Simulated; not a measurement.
# BH₇N₂SSi (SMILES N[SiH](N)BS): what the fields show

Input file:

```
crystal:
  periodic: [false, false, false]
  atoms:
    - { symbol: "N", position_ang: [-1.7448, 0.2163, 0.5102] }
    - { symbol: Si, position_ang: [-0.1924, -0.5329, 0.541] }
    - { symbol: "N", position_ang: [1.0038, 0.6269, 1.1336] }
    - { symbol: B, position_ang: [0.3706, -1.0984, -1.248] }
    - { symbol: S, position_ang: [0.4606, 0.1481, -2.6452] }
    - { symbol: H, position_ang: [-1.9988, 0.5957, 1.4702] }
    - { symbol: H, position_ang: [-1.665, 1.1237, -0.0813] }
    - { symbol: H, position_ang: [-0.2043, -1.6806, 1.4269] }
    - { symbol: H, position_ang: [0.7217, 0.952, 2.1347] }
    - { symbol: H, position_ang: [0.9985, 1.4653, 0.5496] }
    - { symbol: H, position_ang: [0.4898, -2.2518, -1.4394] }
    - { symbol: H, position_ang: [1.8371, 0.3805, -2.3184] }
basis:
  gaussian: { orbitals: def2-SVP }
hamiltonian:
  xc: b3lyp
  dispersion: d4
relax:
  f_tol: 0.015
  max_steps: 40
output:
  orbitals: {}
```

Command:

```sh
dft run input.yaml --threads 2 --pin off --max-ram 3072MiB --backend cpu --events-out ev --progress --plain --runs-dir out
```

The fields are those of the run's last geometry, not of the input's.

The calculation used RKS B3LYP-D4/def2-SVP.

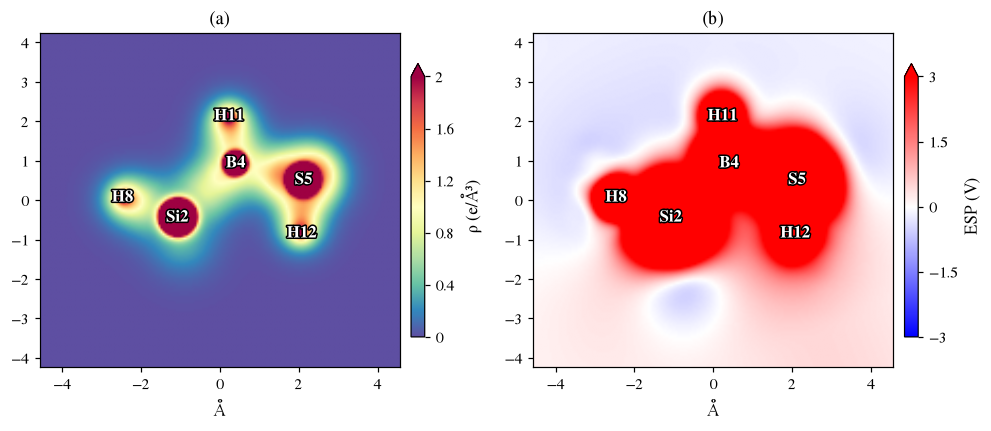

Figure 1. (a) total electron density; (b) molecular electrostatic potential on the plane of atoms S5, B4 and H11.

Q: Read the bonding off the picture.

A: Atoms in the plane: Si, B, S and H.
B–S (1.78 Å): ρ is about 1.3 e/Å³ halfway.
Si–B (2.01 Å): the density is about 0.83 e/Å³ at the midpoint.
B–H (1.21 Å): ρ at the midpoint is about 1.2 e/Å³.
S–H (1.36 Å): ρ at the midpoint is about 1.4 e/Å³.
Si–H (1.49 Å): the density is about 0.76 e/Å³ at the midpoint.
In this plane, outside the dense part of the molecule, the potential is most negative (−0.5 V) near N3, which lies off the plane.

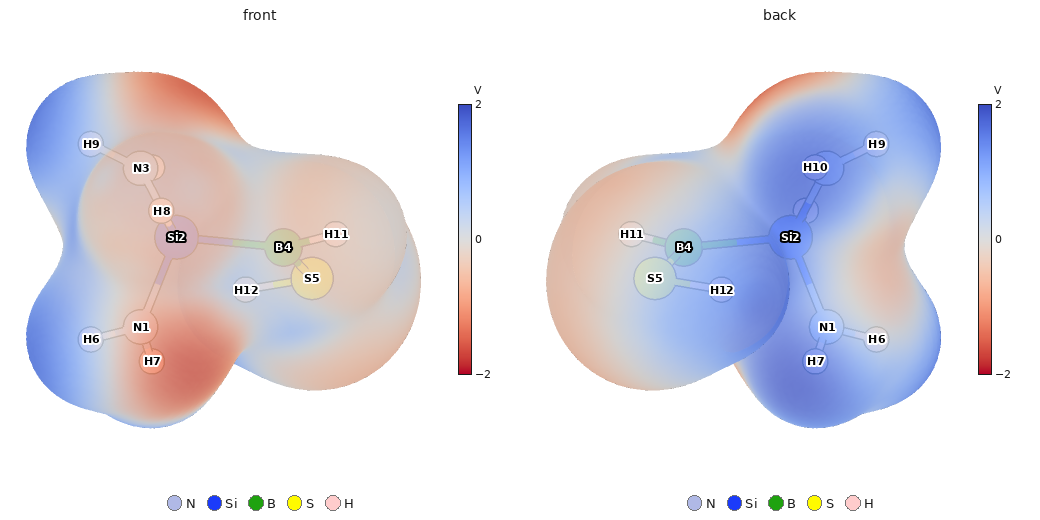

Figure 2. The molecular electrostatic potential painted on the density surface at 0.002 e/bohr³, seen from the front and from behind; the colour scale runs from red (negative) to blue (positive).

Q: Describe the electrostatic potential map.

A: The most negative region (about −1.3 V) lies over N1 and N3, the most positive (about +1.5 V) over H7, H10 and H12.

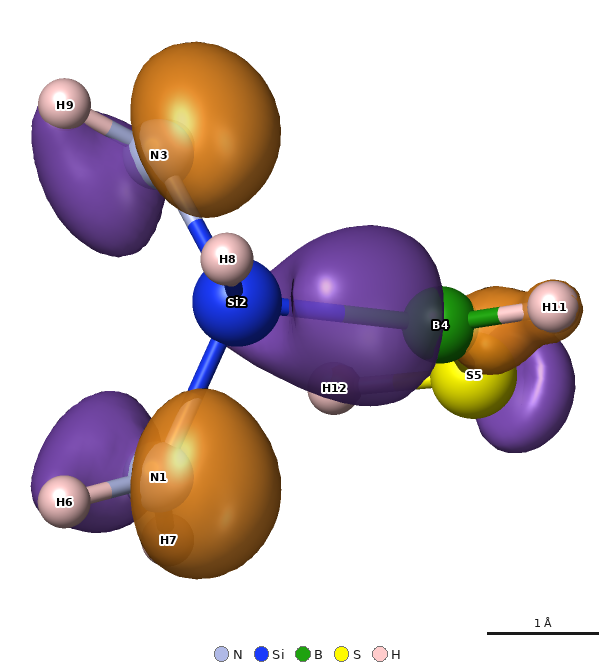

Figure 3. The HOMO−1 at ±0.15 Å⁻³ᐟ² (orange and purple are the two phases), seen at a tilt.

Q: Where does this orbital lie, and at what energy?

A: It lies mainly on N1 (about 25 %), N3 (about 25 %), Si2 (about 15 %), B4 (about 15 %) and S5 (about 10 %). Its energy is −7.05 eV.

Time and hardware: the B3LYP-D4/def2-SVP relaxation behind this (12 atoms in its input) took 93 s of wall time on 2 threads of Arm Neoverse V1, with a peak memory of 0.26 GiB. The host was shared with other jobs. The program was a development build.
